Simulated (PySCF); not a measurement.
# How the numerical set-up moves the result for PbO

Aim: see how much the energy and properties of PbO depend on the numerical set-up.

Program: PySCF 2.14.0. Level of theory: each script names its method and basis. These are calculated values, not measurements.

7 further runs of the same task are left out: 7 that didn't finish.

## (1) The starting structure

PbO: 2 atoms, charge 0, spin multiplicity 1.

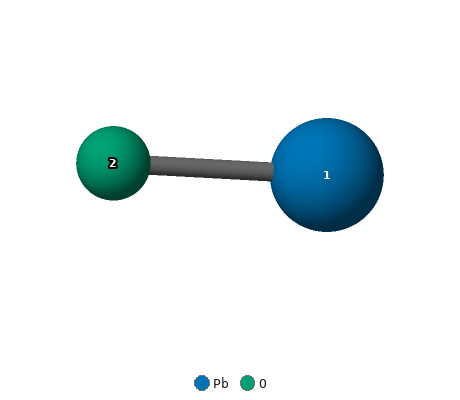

Start geometry, drawn with lead blue, oxygen teal; atoms are numbered from 1 in the order of the file.

## (2) Base script

File input.py:

```python
from pyscf import gto, scf, mp

mol = gto.M(
    atom='Pb 0 0 0; O 0 0 2.294',
    basis='x2c-svpall',
    charge=0,
    spin=0,
    verbose=4,
)
mf = scf.UHF(mol)
mf = mf.sfx2c1e()
mf.kernel()
mp.MP2(mf, frozen=35).kernel()
mf.dip_moment()
print('orbital energies (hartree):', [e[max(0, n-3):n+3].round(4) for e, n in zip(mf.mo_energy, mol.nelec)])
```

Run with:

```sh
$ python input.py
```

Log:

```text
PySCF version 2.14.0

[INPUT] verbose = 4
[INPUT] num. atoms = 2
[INPUT] num. electrons = 90
[INPUT] charge = 0
[INPUT] spin (= nelec alpha-beta = 2S) = 0
[INPUT] symmetry False subgroup None
[INPUT] Mole.unit = angstrom
[INPUT] Symbol           X                Y                Z      unit          X                Y                Z       unit  Magmom
[INPUT]  1 Pb     0.000000000000   0.000000000000   0.000000000000 AA    0.000000000000   0.000000000000   0.000000000000 Bohr   0.0
[INPUT]  2 O      0.000000000000   0.000000000000   2.294000000000 AA    0.000000000000   0.000000000000   4.335031729752 Bohr   0.0

nuclear repulsion = 151.325305302319
number of shells = 7
number of NR pGTOs = 206
number of NR cGTOs = 76
basis = x2c-svpall
ecp = {}

******** <class 'pyscf.x2c.sfx2c1e.sfX2C1eUHF'> ********
method = sfX2C1eUHF
initial guess = minao
damping factor = 0
level_shift factor = 0
DIIS = <class 'pyscf.scf.diis.CDIIS'>
diis_start_cycle = 1
diis_space = 8
diis_damp = 0
SCF conv_tol = 1e-09
SCF conv_tol_grad = None
SCF max_cycles = 50
direct_scf = True
direct_scf_tol = 1e-13
number electrons alpha = 45  beta = 45

******** <class 'pyscf.x2c.sfx2c1e.SpinFreeX2CHelper'> ********
approx = 1e
xuncontract = 1
Set gradient conv threshold to 3.16228e-05
init E= -20956.8134523429
[... the frontier-level lines of each cycle are left out ...]
cycle= 1 E= -20957.2634699564  delta_E= -0.45  |g|= 0.793  |ddm|= 0.967
cycle= 2 E= -20952.7798947039  delta_E= 4.48  |g|= 2.27  |ddm|= 2.72
cycle= 3 E= -20957.5995140404  delta_E= -4.82  |g|= 0.276  |ddm|= 2.45
cycle= 4 E= -20957.6481037278  delta_E= -0.0486  |g|= 0.119  |ddm|= 0.268
cycle= 5 E= -20957.6562267567  delta_E= -0.00812  |g|= 0.0354  |ddm|= 0.0983
cycle= 6 E= -20957.6571116964  delta_E= -0.000885  |g|= 0.0193  |ddm|= 0.0456
cycle= 7 E= -20957.6575583841  delta_E= -0.000447  |g|= 0.0144  |ddm|= 0.0347
cycle= 8 E= -20957.6579766912  delta_E= -0.000418  |g|= 0.0101  |ddm|= 0.0447
cycle= 9 E= -20957.6583906276  delta_E= -0.000414  |g|= 0.00307  |ddm|= 0.0816
cycle= 10 E= -20957.6584365133  delta_E= -4.59e-05  |g|= 0.00342  |ddm|= 0.0121
cycle= 11 E= -20957.6583593687  delta_E= 7.71e-05  |g|= 0.00158  |ddm|= 0.0271
cycle= 12 E= -20957.6583393631  delta_E= 2e-05  |g|= 0.000424  |ddm|= 0.0199
cycle= 13 E= -20957.6583399498  delta_E= -5.87e-07  |g|= 0.000398  |ddm|= 0.00158
cycle= 14 E= -20957.6583406582  delta_E= -7.08e-07  |g|= 0.000407  |ddm|= 0.00135
cycle= 15 E= -20957.6583368551  delta_E= 3.8e-06  |g|= 0.0003  |ddm|= 0.00761
cycle= 16 E= -20957.6583339587  delta_E= 2.9e-06  |g|= 5.97e-05  |ddm|= 0.013
cycle= 17 E= -20957.6583339039  delta_E= 5.48e-08  |g|= 1.42e-05  |ddm|= 0.00221
cycle= 18 E= -20957.6583339039  delta_E=    0  |g|= 4.77e-06  |ddm|= 8.12e-05
Extra cycle  E= -20957.6583339039  delta_E= -5.09e-11  |g|= 4.98e-06  |ddm|= 1.4e-05
converged SCF energy = -20957.6583339039  <S^2> = 2.1666203e-08  2S+1 = 1

******** <class 'pyscf.mp.ump2.UMP2'> ********
nocc = (np.int64(10), np.int64(10)), nmo = (41, 41)
frozen orbitals 35
E(UMP2) = -20958.2282351643  E_corr = -0.569901260316691
E(SCS-UMP2) = -20958.1820369595  E_corr = -0.523703055568174
E_corr(same-spin) = -0.184821296321371
E_corr(oppo-spin) = -0.38507996399532
Dipole moment(X, Y, Z, Debye): -0.00000,  0.00000, -7.14006
orbital energies (hartree): [array([-0.3361, -0.3361, -0.3051, -0.0083, -0.0083,  0.107 ]), array([-0.3361, -0.3361, -0.3051, -0.0083, -0.0083,  0.107 ])]
```

It took 8.8 s on 1 thread, shared host.

In short: E(SCF) = -20957.658334 Eh, E(MP2) − E(SCF) = -0.56990 Eh, μ = 7.14 D (of the SCF density).

The bond length is a typed value, not an optimised one.

## (3) Def2-tzvp (core potential on, X2C off)

Variant 1 changes basis set: x2c-svpall → def2-tzvp; core potential: off → on; spin-free X2C: on → off; frozen orbitals: 35 → 5. The core potential changes with it: totals don't compare.

File input.py:

```python
from pyscf import gto, scf, mp

mol = gto.M(
    atom='Pb 0 0 0; O 0 0 2.294',
    basis='def2-tzvp',
    ecp={'Pb': 'def2-tzvp'},
    charge=0,
    spin=0,
    verbose=4,
)
mf = scf.UHF(mol)
mf.kernel()
mp.MP2(mf, frozen=5).kernel()
mf.dip_moment()
print('orbital energies (hartree):', [e[max(0, n-3):n+3].round(4) for e, n in zip(mf.mo_energy, mol.nelec)])
```

Run with:

```sh
$ python input.py
```

Log:

```text
PySCF version 2.14.0

[INPUT] verbose = 4
[INPUT] num. atoms = 2
[INPUT] num. electrons = 30
[INPUT] charge = 0
[INPUT] spin (= nelec alpha-beta = 2S) = 0
[INPUT] symmetry False subgroup None
[INPUT] Mole.unit = angstrom
[INPUT] Symbol           X                Y                Z      unit          X                Y                Z       unit  Magmom
[INPUT]  1 Pb     0.000000000000   0.000000000000   0.000000000000 AA    0.000000000000   0.000000000000   0.000000000000 Bohr   0.0
[INPUT]  2 O      0.000000000000   0.000000000000   2.294000000000 AA    0.000000000000   0.000000000000   4.335031729752 Bohr   0.0

nuclear repulsion = 40.5994721542807
number of shells = 27
number of NR pGTOs = 137
number of NR cGTOs = 81
basis = def2-tzvp
ecp = {'Pb': 'def2-tzvp'}

******** <class 'pyscf.scf.uhf.UHF'> ********
method = UHF
initial guess = minao
damping factor = 0
level_shift factor = 0
DIIS = <class 'pyscf.scf.diis.CDIIS'>
diis_start_cycle = 1
diis_space = 8
diis_damp = 0
SCF conv_tol = 1e-09
SCF conv_tol_grad = None
SCF max_cycles = 50
direct_scf = True
direct_scf_tol = 1e-13
number electrons alpha = 15  beta = 15
Set gradient conv threshold to 3.16228e-05
init E= -233.672267610098
[... the frontier-level lines of each cycle are left out ...]
cycle= 1 E= -266.232749605616  delta_E= -32.6  |g|= 1.22  |ddm|= 7.28
cycle= 2 E= -265.547730458221  delta_E= 0.685  |g|= 1.48  |ddm|= 2.12
cycle= 3 E= -266.405058111154  delta_E= -0.857  |g|= 0.678  |ddm|= 1.13
cycle= 4 E= -266.60326880579  delta_E= -0.198  |g|= 0.0646  |ddm|= 0.43
cycle= 5 E= -266.606361198626  delta_E= -0.00309  |g|= 0.0236  |ddm|= 0.115
cycle= 6 E= -266.607027581795  delta_E= -0.000666  |g|= 0.013  |ddm|= 0.0355
cycle= 7 E= -266.607507656431  delta_E= -0.00048  |g|= 0.00908  |ddm|= 0.0296
cycle= 8 E= -266.607991985201  delta_E= -0.000484  |g|= 0.00677  |ddm|= 0.0382
cycle= 9 E= -266.608461837532  delta_E= -0.00047  |g|= 0.00355  |ddm|= 0.0681
cycle= 10 E= -266.608509299434  delta_E= -4.75e-05  |g|= 0.00118  |ddm|= 0.0243
cycle= 11 E= -266.60851143695  delta_E= -2.14e-06  |g|= 0.00057  |ddm|= 0.00283
cycle= 12 E= -266.608511341302  delta_E= 9.56e-08  |g|= 0.000562  |ddm|= 0.000106
cycle= 13 E= -266.608508592962  delta_E= 2.75e-06  |g|= 0.000216  |ddm|= 0.0048
cycle= 14 E= -266.608508395534  delta_E= 1.97e-07  |g|= 8.35e-05  |ddm|= 0.00191
cycle= 15 E= -266.608508416467  delta_E= -2.09e-08  |g|= 7.52e-05  |ddm|= 0.000179
cycle= 16 E= -266.608508446497  delta_E= -3e-08  |g|= 7.37e-05  |ddm|= 0.000219
cycle= 17 E= -266.6085083689  delta_E= 7.76e-08  |g|= 6.92e-05  |ddm|= 0.000594
cycle= 18 E= -266.608508072512  delta_E= 2.96e-07  |g|= 4.2e-05  |ddm|= 0.00321
cycle= 19 E= -266.608507980353  delta_E= 9.22e-08  |g|= 1.55e-05  |ddm|= 0.00279
cycle= 20 E= -266.608507979716  delta_E= 6.37e-10  |g|= 3.99e-06  |ddm|= 0.000316
Extra cycle  E= -266.608507979727  delta_E= -1.13e-11  |g|= 3.93e-06  |ddm|= 7.88e-06
converged SCF energy = -266.608507979727  <S^2> = 1.677023e-10  2S+1 = 1

******** <class 'pyscf.mp.ump2.UMP2'> ********
nocc = (np.int64(10), np.int64(10)), nmo = (76, 76)
frozen orbitals 5
E(UMP2) = -267.295853927285  E_corr = -0.687345947557541
E(SCS-UMP2) = -267.241330150596  E_corr = -0.632822170868438
E_corr(same-spin) = -0.22153034561609
E_corr(oppo-spin) = -0.465815601941451
Dipole moment(X, Y, Z, Debye): -0.00000, -0.00000, -7.97354
orbital energies (hartree): [array([-0.3426, -0.3426, -0.315 , -0.0193, -0.0193,  0.0674]), array([-0.3426, -0.3426, -0.315 , -0.0193, -0.0193,  0.0674])]
```

Run time: 4.1 s. Hardware: 1 thread, shared host.

Result: E(SCF) = -266.608508 Eh, E(MP2) − E(SCF) = -0.68735 Eh, μ = 7.97 D (of the SCF density).

## (4) Jorge-dzp-dkh

Variant 2 changes basis set: x2c-svpall → jorge-dzp-dkh.

Changes to input.py since step 2:

```diff
@@ -4,3 +4,3 @@
     atom='Pb 0 0 0; O 0 0 2.294',
-    basis='x2c-svpall',
+    basis='jorge-dzp-dkh',
     charge=0,
```

Run with:

```sh
$ python input.py
```

Log:

```text
PySCF version 2.14.0

[INPUT] verbose = 4
[INPUT] num. atoms = 2
[INPUT] num. electrons = 90
[INPUT] charge = 0
[INPUT] spin (= nelec alpha-beta = 2S) = 0
[INPUT] symmetry False subgroup None
[INPUT] Mole.unit = angstrom
[INPUT] Symbol           X                Y                Z      unit          X                Y                Z       unit  Magmom
[INPUT]  1 Pb     0.000000000000   0.000000000000   0.000000000000 AA    0.000000000000   0.000000000000   0.000000000000 Bohr   0.0
[INPUT]  2 O      0.000000000000   0.000000000000   2.294000000000 AA    0.000000000000   0.000000000000   4.335031729752 Bohr   0.0

nuclear repulsion = 151.325305302319
number of shells = 28
number of NR pGTOs = 176
number of NR cGTOs = 78
basis = jorge-dzp-dkh
ecp = {}

******** <class 'pyscf.x2c.sfx2c1e.sfX2C1eUHF'> ********
method = sfX2C1eUHF
initial guess = minao
damping factor = 0
level_shift factor = 0
DIIS = <class 'pyscf.scf.diis.CDIIS'>
diis_start_cycle = 1
diis_space = 8
diis_damp = 0
SCF conv_tol = 1e-09
SCF conv_tol_grad = None
SCF max_cycles = 50
direct_scf = True
direct_scf_tol = 1e-13
number electrons alpha = 45  beta = 45

******** <class 'pyscf.x2c.sfx2c1e.SpinFreeX2CHelper'> ********
approx = 1e
xuncontract = 1
Set gradient conv threshold to 3.16228e-05
init E= -20939.4774317231
[... the frontier-level lines of each cycle are left out ...]
cycle= 1 E= -20945.1443506293  delta_E= -5.67  |g|= 0.805  |ddm|= 1.08
cycle= 2 E= -20941.3636493173  delta_E= 3.78  |g|= 2.14  |ddm|= 2.75
cycle= 3 E= -20945.448682002  delta_E= -4.09  |g|= 0.307  |ddm|= 2.55
cycle= 4 E= -20945.5037197613  delta_E= -0.055  |g|= 0.125  |ddm|= 0.289
cycle= 5 E= -20945.5122878014  delta_E= -0.00857  |g|= 0.0501  |ddm|= 0.114
cycle= 6 E= -20945.5138628797  delta_E= -0.00158  |g|= 0.0267  |ddm|= 0.0558
cycle= 7 E= -20945.5146270328  delta_E= -0.000764  |g|= 0.0168  |ddm|= 0.0483
cycle= 8 E= -20945.5153481566  delta_E= -0.000721  |g|= 0.00814  |ddm|= 0.0776
cycle= 9 E= -20945.5156461221  delta_E= -0.000298  |g|= 0.00343  |ddm|= 0.0804
cycle= 10 E= -20945.515662228  delta_E= -1.61e-05  |g|= 0.0013  |ddm|= 0.0106
cycle= 11 E= -20945.5156683771  delta_E= -6.15e-06  |g|= 0.00119  |ddm|= 0.00469
cycle= 12 E= -20945.5156673833  delta_E= 9.94e-07  |g|= 0.00116  |ddm|= 0.000714
cycle= 13 E= -20945.5156564324  delta_E= 1.1e-05  |g|= 0.000574  |ddm|= 0.0147
cycle= 14 E= -20945.5156556996  delta_E= 7.33e-07  |g|= 0.000337  |ddm|= 0.0042
cycle= 15 E= -20945.5156558204  delta_E= -1.21e-07  |g|= 5.51e-05  |ddm|= 0.00171
cycle= 16 E= -20945.5156558287  delta_E= -8.35e-09  |g|= 4.32e-05  |ddm|= 0.00019
cycle= 17 E= -20945.5156558351  delta_E= -6.36e-09  |g|= 4.27e-05  |ddm|= 0.000106
cycle= 18 E= -20945.5156558317  delta_E= 3.38e-09  |g|= 4.25e-05  |ddm|= 5.6e-05
cycle= 19 E= -20945.5156557952  delta_E= 3.65e-08  |g|= 4.04e-05  |ddm|= 0.000624
cycle= 20 E= -20945.5156556595  delta_E= 1.36e-07  |g|= 3.43e-05  |ddm|= 0.00281
cycle= 21 E= -20945.5156555342  delta_E= 1.25e-07  |g|= 2.12e-05  |ddm|= 0.00521
cycle= 22 E= -20945.5156555305  delta_E= 3.75e-09  |g|= 8.98e-06  |ddm|= 0.00125
cycle= 23 E= -20945.5156555304  delta_E= 2.18e-11  |g|= 2.79e-06  |ddm|= 0.000133
Extra cycle  E= -20945.5156555305  delta_E= -2.55e-11  |g|= 3.51e-06  |ddm|= 8.51e-06
converged SCF energy = -20945.5156555305  <S^2> = 2.171312e-09  2S+1 = 1

******** <class 'pyscf.mp.ump2.UMP2'> ********
nocc = (np.int64(10), np.int64(10)), nmo = (43, 43)
frozen orbitals 35
E(UMP2) = -20946.0916727841  E_corr = -0.576017253638738
E(SCS-UMP2) = -20946.041092233  E_corr = -0.525436702529805
E_corr(same-spin) = -0.191289232888478
E_corr(oppo-spin) = -0.38472802075026
Dipole moment(X, Y, Z, Debye): -0.00000, -0.00000, -7.42820
orbital energies (hartree): [array([-0.3399, -0.3399, -0.3045, -0.0118, -0.0118,  0.1079]), array([-0.3399, -0.3399, -0.3045, -0.0118, -0.0118,  0.1079])]
```

Run time: 5.1 s. Hardware: 1 thread, shared host.

Outcome: E(SCF) = -20945.515656 Eh, E(MP2) − E(SCF) = -0.57602 Eh, μ = 7.43 D (of the SCF density).

## (5) Cartesian functions on

Variant 3 changes Cartesian functions: off → on.

Changes to input.py since step 2:

```diff
@@ -7,2 +7,3 @@
     spin=0,
+    cart=True,
     verbose=4,
```

Run with:

```sh
$ python input.py
```

Log:

```text
PySCF version 2.14.0

[INPUT] verbose = 4
[INPUT] num. atoms = 2
[INPUT] num. electrons = 90
[INPUT] charge = 0
[INPUT] spin (= nelec alpha-beta = 2S) = 0
[INPUT] symmetry False subgroup None
[INPUT] Mole.unit = angstrom
[INPUT] Cartesian GTO integrals (6d 10f)
[INPUT] Symbol           X                Y                Z      unit          X                Y                Z       unit  Magmom
[INPUT]  1 Pb     0.000000000000   0.000000000000   0.000000000000 AA    0.000000000000   0.000000000000   0.000000000000 Bohr   0.0
[INPUT]  2 O      0.000000000000   0.000000000000   2.294000000000 AA    0.000000000000   0.000000000000   4.335031729752 Bohr   0.0

nuclear repulsion = 151.325305302319
number of shells = 7
number of NR pGTOs = 237
number of NR cGTOs = 87
basis = x2c-svpall
ecp = {}

******** <class 'pyscf.x2c.sfx2c1e.sfX2C1eUHF'> ********
method = sfX2C1eUHF
initial guess = minao
damping factor = 0
level_shift factor = 0
DIIS = <class 'pyscf.scf.diis.CDIIS'>
diis_start_cycle = 1
diis_space = 8
diis_damp = 0
SCF conv_tol = 1e-09
SCF conv_tol_grad = None
SCF max_cycles = 50
direct_scf = True
direct_scf_tol = 1e-13
number electrons alpha = 45  beta = 45

******** <class 'pyscf.x2c.sfx2c1e.SpinFreeX2CHelper'> ********
approx = 1e
xuncontract = 1
Set gradient conv threshold to 3.16228e-05
init E= -20956.9007082918
[... the frontier-level lines of each cycle are left out ...]
cycle= 1 E= -20957.3370080332  delta_E= -0.436  |g|= 0.794  |ddm|= 1.22
cycle= 2 E= -20952.8381318875  delta_E=  4.5  |g|= 2.29  |ddm|= 3.07
cycle= 3 E= -20957.6670747211  delta_E= -4.83  |g|= 0.278  |ddm|= 2.78
cycle= 4 E= -20957.7178451322  delta_E= -0.0508  |g|= 0.109  |ddm|= 0.282
cycle= 5 E= -20957.7247444577  delta_E= -0.0069  |g|= 0.0298  |ddm|= 0.102
cycle= 6 E= -20957.7254703279  delta_E= -0.000726  |g|= 0.0182  |ddm|= 0.0444
cycle= 7 E= -20957.7259351138  delta_E= -0.000465  |g|= 0.0135  |ddm|= 0.0356
cycle= 8 E= -20957.7263946559  delta_E= -0.00046  |g|= 0.0102  |ddm|= 0.0494
cycle= 9 E= -20957.726819258  delta_E= -0.000425  |g|= 0.00439  |ddm|= 0.0788
cycle= 10 E= -20957.7269009886  delta_E= -8.17e-05  |g|= 0.00373  |ddm|= 0.0242
cycle= 11 E= -20957.7268699243  delta_E= 3.11e-05  |g|= 0.00288  |ddm|= 0.0121
cycle= 12 E= -20957.7267971772  delta_E= 7.27e-05  |g|= 0.000479  |ddm|= 0.0379
cycle= 13 E= -20957.7267975447  delta_E= -3.68e-07  |g|= 0.000392  |ddm|= 0.00371
cycle= 14 E= -20957.7267981377  delta_E= -5.93e-07  |g|= 0.000448  |ddm|= 0.00164
cycle= 15 E= -20957.7267987401  delta_E= -6.02e-07  |g|= 0.000414  |ddm|= 0.00116
cycle= 16 E= -20957.726793828  delta_E= 4.91e-06  |g|= 0.000298  |ddm|= 0.0106
cycle= 17 E= -20957.7267913968  delta_E= 2.43e-06  |g|= 0.00014  |ddm|= 0.0128
cycle= 18 E= -20957.7267913693  delta_E= 2.75e-08  |g|= 2.14e-05  |ddm|= 0.00285
cycle= 19 E= -20957.7267913653  delta_E= 4.02e-09  |g|= 1.5e-05  |ddm|= 0.000558
cycle= 20 E= -20957.7267913653  delta_E= 1.09e-11  |g|= 4.45e-06  |ddm|= 9.64e-05
Extra cycle  E= -20957.7267913653  delta_E= -3.64e-11  |g|= 6.47e-06  |ddm|= 1.13e-05
converged SCF energy = -20957.7267913653  <S^2> = 4.8694631e-09  2S+1 = 1

******** <class 'pyscf.mp.ump2.UMP2'> ********
nocc = (np.int64(10), np.int64(10)), nmo = (52, 52)
frozen orbitals 35
E(UMP2) = -20958.305989385  E_corr = -0.579198019710401
E(SCS-UMP2) = -20958.2590763413  E_corr = -0.532284976002989
E_corr(same-spin) = -0.187791516518644
E_corr(oppo-spin) = -0.391406503191757
Dipole moment(X, Y, Z, Debye): -0.00000,  0.00000, -7.03761
orbital energies (hartree): [array([-0.3374, -0.3374, -0.3047, -0.0086, -0.0086,  0.1031]), array([-0.3373, -0.3373, -0.3047, -0.0086, -0.0086,  0.1031])]
```

It took 10 s on 1 thread, shared host.

Outcome: E(SCF) = -20957.726791 Eh (-1.8628 eV from the base), E(MP2) − E(SCF) = -0.57920 Eh, μ = 7.04 D (of the SCF density).

## (6) Spin-free X2C off

Variant 4 changes spin-free X2C: on → off.

Changes to input.py since step 2:

```diff
@@ -10,3 +10,2 @@
 mf = scf.UHF(mol)
-mf = mf.sfx2c1e()
 mf.kernel()
```

Run with:

```sh
$ python input.py
```

Log:

```text
PySCF version 2.14.0

[INPUT] verbose = 4
[INPUT] num. atoms = 2
[INPUT] num. electrons = 90
[INPUT] charge = 0
[INPUT] spin (= nelec alpha-beta = 2S) = 0
[INPUT] symmetry False subgroup None
[INPUT] Mole.unit = angstrom
[INPUT] Symbol           X                Y                Z      unit          X                Y                Z       unit  Magmom
[INPUT]  1 Pb     0.000000000000   0.000000000000   0.000000000000 AA    0.000000000000   0.000000000000   0.000000000000 Bohr   0.0
[INPUT]  2 O      0.000000000000   0.000000000000   2.294000000000 AA    0.000000000000   0.000000000000   4.335031729752 Bohr   0.0

nuclear repulsion = 151.325305302319
number of shells = 7
number of NR pGTOs = 206
number of NR cGTOs = 76
basis = x2c-svpall
ecp = {}

******** <class 'pyscf.scf.uhf.UHF'> ********
method = UHF
initial guess = minao
damping factor = 0
level_shift factor = 0
DIIS = <class 'pyscf.scf.diis.CDIIS'>
diis_start_cycle = 1
diis_space = 8
diis_damp = 0
SCF conv_tol = 1e-09
SCF conv_tol_grad = None
SCF max_cycles = 50
direct_scf = True
direct_scf_tol = 1e-13
number electrons alpha = 45  beta = 45
Set gradient conv threshold to 3.16228e-05
init E= -15555.5820353192

[... the frontier-level lines of each cycle are left out ...]

cycle= 1 E= -16787.8136412455  delta_E= -1.23e+03  |g|= 23.5  |ddm|= 6.83
cycle= 2 E= -16786.4285324413  delta_E= 1.39  |g|= 2.87  |ddm|= 11.4
cycle= 3 E= -16784.3540485948  delta_E= 2.07  |g|= 3.39  |ddm|= 11.6
cycle= 4 E= -16792.3439966206  delta_E= -7.99  |g|= 1.51  |ddm|= 5.67
cycle= 5 E= -16792.9995346674  delta_E= -0.656  |g|= 0.913  |ddm|= 0.676
cycle= 6 E= -16793.5195070816  delta_E= -0.52  |g|= 0.118  |ddm|= 1.04
cycle= 7 E= -16793.5368408311  delta_E= -0.0173  |g|= 0.0824  |ddm|= 0.262
cycle= 8 E= -16793.5393261164  delta_E= -0.00249  |g|= 0.0623  |ddm|= 0.0859
cycle= 9 E= -16793.5415757111  delta_E= -0.00225  |g|= 0.0165  |ddm|= 0.0712
cycle= 10 E= -16793.5421784331  delta_E= -0.000603  |g|= 0.00914  |ddm|= 0.0481
[... 8 lines of further cycles left out ...]
cycle= 19 E= -16793.540347987  delta_E= -1.87e-07  |g|= 0.00351  |ddm|= 0.00867
cycle= 20 E= -16793.540349262  delta_E= -1.28e-06  |g|= 0.00109  |ddm|= 0.0211
cycle= 21 E= -16793.5403500982  delta_E= -8.36e-07  |g|= 0.000755  |ddm|= 0.00462
cycle= 22 E= -16793.540346923  delta_E= 3.18e-06  |g|= 0.000586  |ddm|= 0.00511
cycle= 23 E= -16793.5403455867  delta_E= 1.34e-06  |g|= 0.000213  |ddm|= 0.00499
cycle= 24 E= -16793.5403454854  delta_E= 1.01e-07  |g|= 0.000104  |ddm|= 0.00184
cycle= 25 E= -16793.5403455198  delta_E= -3.44e-08  |g|= 8.87e-05  |ddm|= 0.000838
cycle= 26 E= -16793.5403455027  delta_E= 1.71e-08  |g|= 1.62e-05  |ddm|= 0.000669
cycle= 27 E= -16793.5403455013  delta_E= 1.41e-09  |g|= 6.41e-06  |ddm|= 0.000145
cycle= 28 E= -16793.540345501  delta_E= 2.33e-10  |g|= 3.71e-06  |ddm|= 5.35e-05
Extra cycle  E= -16793.5403455011  delta_E= -2.55e-11  |g|= 4.48e-06  |ddm|= 1.05e-05
converged SCF energy = -16793.5403455011  <S^2> = 1.0314957  2S+1 = 2.2640634

******** <class 'pyscf.mp.ump2.UMP2'> ********
nocc = (np.int64(10), np.int64(10)), nmo = (41, 41)
frozen orbitals 35
E(UMP2) = -16794.0369815609  E_corr = -0.496636059787048
E(SCS-UMP2) = -16794.0015460009  E_corr = -0.461200499848271
E_corr(same-spin) = -0.155495506034062
E_corr(oppo-spin) = -0.341140553752987
Dipole moment(X, Y, Z, Debye): -0.00000,  0.00000, -6.69598
orbital energies (hartree): [array([-0.3824, -0.3363, -0.3184, -0.0257,  0.0094,  0.1269]), array([-0.3824, -0.3363, -0.3184, -0.0257,  0.0094,  0.1269])]
```

It took 9.1 s on 1 thread, shared host.

The spin-free X2C (off) was meant as a poor choice, so the numbers below may not describe PbO as the base run means it. Result: E(SCF) = -16793.540346 Eh, E(MP2) − E(SCF) = -0.49664 Eh, ⟨S²⟩ = 1.031, μ = 6.70 D (of the SCF density).

⟨S²⟩ = 1.03 against 0.00 for a pure state: the determinant is spin-contaminated. No relativity is included for the heavy element.

## (7) Side by side

```csv
run,E(SCF) (hartree),from base (eV),cycles,gap (eV),SCF dipole (D),functions,after the SCF
base,-20957.658334,0,18,8.08,7.14,76,"MP2 correlation -15.508 eV, core frozen"
"def2-tzvp (core potential on, X2C off)",-266.608508,not comparable,20,8.05,7.97,81,"MP2 correlation -18.704 eV, core frozen"
jorge-dzp-dkh,-20945.515656,+330.4191,23,7.96,7.43,78,"MP2 correlation -15.674 eV, core frozen"
Cartesian functions on,-20957.726791,-1.8628,20,8.06,7.04,87,"MP2 correlation -15.761 eV, core frozen"
spin-free X2C off (poor choice),-16793.540346,not comparable,28,7.96,6.70,76,"MP2 correlation -13.514 eV, core frozen"
```

Wall time on 1 thread, shared host, start-up included: base 8.8 s; def2-tzvp (core potential on, X2C off) 4.1 s; jorge-dzp-dkh 5.1 s; Cartesian functions on 10 s; spin-free X2C off (poor choice) 9.1 s.

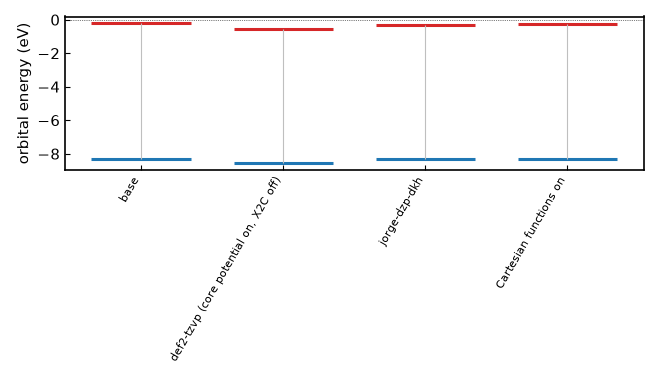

Frontier levels by run: filled blue, empty red. Unsound runs are left out.

Of the runs whose energies can be compared, “jorge-dzp-dkh” moves the SCF energy most (+330.419 eV). jorge-dzp-dkh (78 functions) gives an energy 330.42 eV higher than x2c-svpall (76); size alone doesn't order basis sets of different families. Rows marked «poor choice» come from settings spoiled on purpose.
